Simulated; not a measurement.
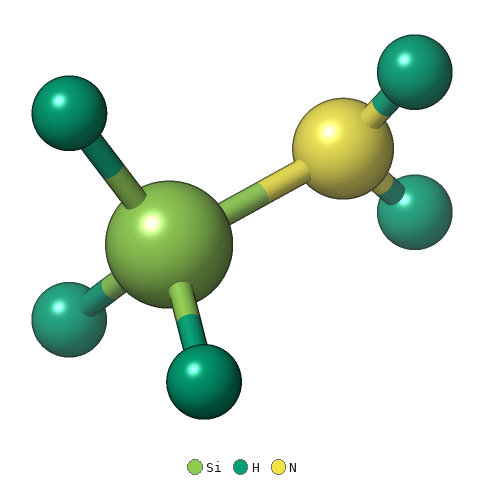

(Drawn from a calculation with the program.)

Ball-and-stick drawing of a structure.

Q: Count the atoms of each element.

A: H5NSi, 7 atoms: 5 hydrogen, 1 nitrogen and 1 silicon.

Q: How many atoms are distinct by symmetry?

A: 5: 1 Si, 2 H, 1 H, 1 N, 2 H.

Q: What is the point group of this geometry?

A: Cs.

The PBE0-D4/def2-TZVP relaxation behind this (7 atoms in its input) took 8.5 s on 2 threads of Arm Neoverse V2. The host was shared, so the time is rough. The program was a development build.
